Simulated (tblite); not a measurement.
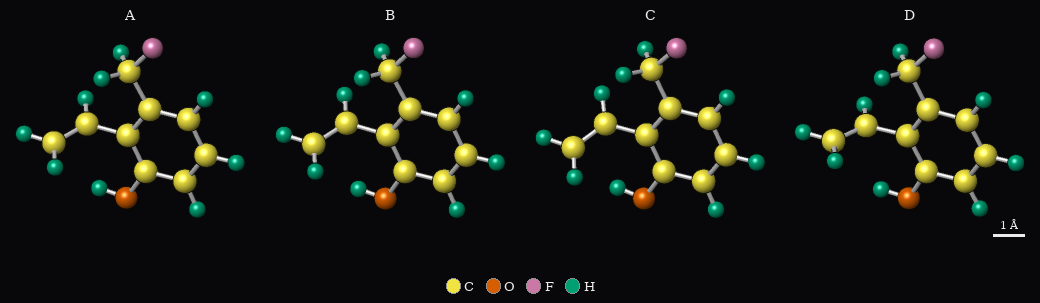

4 geometries from one relaxation of C9H9FO, in shuffled order. The picture is a ball-and-stick view, seen at a tilt.

The calculation used GFN2-xTB geometry optimisation, gas phase in tblite 0.8.0. 

Put them in the order of the run, from the start to the converged end.

D, A, B, C. They are steps 0, 32, 38, 68, at +3.26 kcal/mol, +1.07 kcal/mol, +0.61 kcal/mol relative to the last. The largest move after the best rigid fit is that of an H atom, 0.87 Å. Largest moves by element: H 0.87 Å, C 0.37 Å, O 0.28 Å, F 0.09 Å. Near-neighbour distances that change, for instance: C–H 1.101 → 1.077 Å, C–C 1.402 → 1.384 Å, C–C 1.483 → 1.469 Å, C–C 1.412 → 1.400 Å. Among the angles between lasting bonds that change: C–C–H 122.3° → 119.4°, C–C–C 122.3° → 125.2°, C–C–C 121.5° → 118.7°. Groups turn about C–C by about 35°. The energy falls by 3.26 kcal/mol in 68 geometry steps. The run took 0.56 s on 1 thread of Arm Neoverse V1, on a shared host.
